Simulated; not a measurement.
The calculation's input:

```
crystal:
  lattice:
    - [9.8688827055, 0.0, 0.0]
    - [-4.9344413527, 8.54670313, 0.0]
    - [0.0, 0.0, 2.9464338952]
  atoms:
    - { symbol: W, position: [0.3333333333, 0.6666666667, 0.211439259] }
    - { symbol: W, position: [0.6666666667, 0.3333333333, 0.711439259] }
    - { symbol: S, position: [0.5450977019, 0.8217758066, 0.7620365862] }
    - { symbol: S, position: [0.2766781047, 0.4549022981, 0.7620365862] }
    - { symbol: S, position: [0.1782241934, 0.7233218953, 0.7620365862] }
    - { symbol: S, position: [0.4549022981, 0.1782241934, 0.2620365862] }
    - { symbol: S, position: [0.7233218953, 0.5450977019, 0.2620365862] }
    - { symbol: S, position: [0.8217758066, 0.2766781047, 0.2620365862] }
basis:
  ecutwfc: 500
kpoints:
  mp_grid: { grid: [3, 3, 10] }
  band_path:
    path:
      - [[0.0, 0.0, 0.0], [0.5, 0.0, 0.0], [0.33333333, 0.33333333, 0.0], [0.0, 0.0, 0.0], [0.0, 0.0, 0.5], [0.5, 0.0, 0.5], [0.33333333, 0.33333333, 0.5], [0.0, 0.0, 0.5]]
      - [[0.5, 0.0, 0.5], [0.5, 0.0, 0.0]]
      - [[0.33333333, 0.33333333, 0.5], [0.33333333, 0.33333333, 0.0]]
    npoints: 14
hamiltonian:
  xc: r2scan
scf:
  occupations: { method: gaussian, width: 0.02 }
  n_extra_bands: 20
output:
  forces: true
  stress: true
  eigenvalues: true
  populations: true
  dos: { projected: true, de: 0.02, nscf_kmesh: { grid: [5, 5, 15] } }
  bader: true
  write_density: true
  write_potential: true
  elf: true
  volumetric_format: npy
```

Command:

```sh
dft run input.yaml --threads 1 --pin off --max-ram 2560MiB --backend cpu --events-out ev --progress --plain --runs-dir out
```

Below, planes, directions and counts refer to the conventional cell (a = 9.87 Å, b = 9.87 Å, c = 2.95 Å, α = 90.00°, β = 90.00°, γ = 120.00°).

Space group P6₃; a cell that goes back to a database of computed crystals (as listed there, or changed since), not necessarily the ambient phase; a generated structure, not necessarily the stable one.

All numbers below come from DFT r2SCAN, scalar-relativistic, plane waves, PAW.

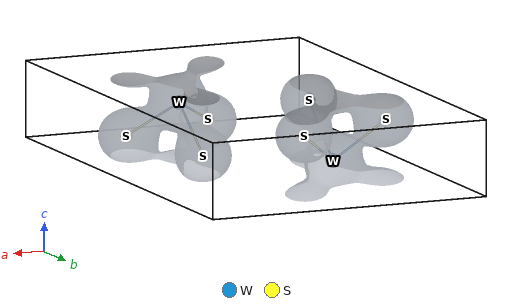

WS3. Isosurface of the valence electron density at 0.5 e/Å³ (grey), seen at an oblique angle. Sticks mark near contacts.

In a PAW calculation such maps are meaningful between the atoms, not at the nuclei.

Q: What does this surface tell about the bonding?

A: At this value the density is joined into chains; it holds about 70 % of the electrons treated as valence (semicore included). It bridges the shortest W–S (2.29 Å) and W–S (2.48 Å) contacts, where the density stays above the isovalue. It is pinched off along the shortest W–W (2.95 Å) contacts. On the grid the lowest density along these lines, outside the cores, is 0.81 e/Å³ (W–S, 2.29 Å), 0.29 e/Å³ (W–W, 2.95 Å) and 0.57 e/Å³ (W–S, 2.48 Å).

Q: What Bader charges does the calculation give?

A: Electrons move from W towards S. Bader charges: W +1.75 and S −0.58 e.

The r2SCAN single point behind this (8 atoms in its input) needed 6.3 min (wall time) on one thread of Arm Neoverse V1, with a peak memory of 1.6 GiB. The host was shared with other jobs. The program was a development build.
